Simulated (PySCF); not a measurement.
C$_{4}$H$_{11}$P (diethylphosphine)

| atom | x (Å) | y (Å) | z (Å) |
| --- | --- | --- | --- |
| C | -2.7163 | 0.3529 | -0.1248 |
| C | -1.4462 | -0.3764 | 0.3682 |
| P | -0.0134 | -0.0052 | -0.7217 |
| C | 1.4267 | -0.3042 | 0.4778 |
| C | 2.7051 | 0.0563 | -0.2884 |
| H | -2.7465 | 1.4251 | 0.2754 |
| H | -3.5967 | -0.3218 | 0.2993 |
| H | -2.9121 | 0.2937 | -1.3224 |
| H | -1.5463 | -1.4858 | 0.0740 |
| H | -1.1825 | -0.3393 | 1.5180 |
| H | 0.2445 | 1.3306 | -0.6690 |
| H | 1.3372 | -1.3914 | 0.7395 |
| H | 1.3220 | 0.3527 | 1.3334 |
| H | 2.8581 | -0.6884 | -1.1489 |
| H | 2.7590 | 1.1236 | -0.6474 |
| H | 3.6968 | -0.0231 | 0.2501 |

Geometry: GFN2-xTB, normal-mode sample at 300 K.

Theory: PBE0/pcSseg-1, SCF density, gas phase, non-relativistic in PySCF 2.14.0.

Q: What will maps of the electron density and electron localisation function show?

A: C–C (1.53 Å): ρ at the midpoint is about 1.6 e/Å³; the ELF peaks at about 0.95 between the atoms, as expected for a shared electron pair.
C–P (1.84 Å): the density is about 1.1 e/Å³ at the midpoint; the ELF peaks at about 0.95 between the atoms, as expected for localised, covalent bonding.
C–P (1.90 Å): ρ at the midpoint is about 1 e/Å³; the ELF peaks at about 0.95 between the atoms; localised, covalent bonding.

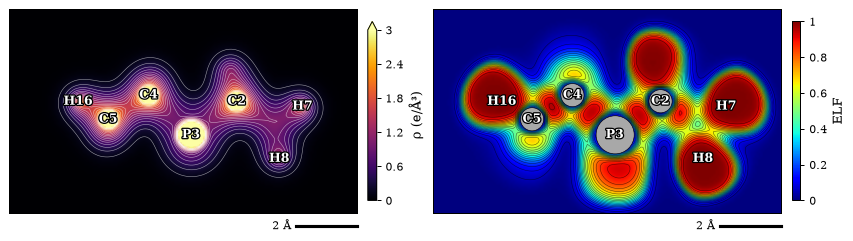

Computed electron density and electron localisation function on the plane of atoms C2, P3 and C4, in this order. Grey discs cover the atomic cores in the ELF map. 

Run time: the PBE0/pcSseg-1 NMR shielding run behind this (16 atoms in its input) took 22 s on one thread of Arm Neoverse V1, with a peak memory of 0.7 GiB. The host was shared with other jobs, which can slow a run.
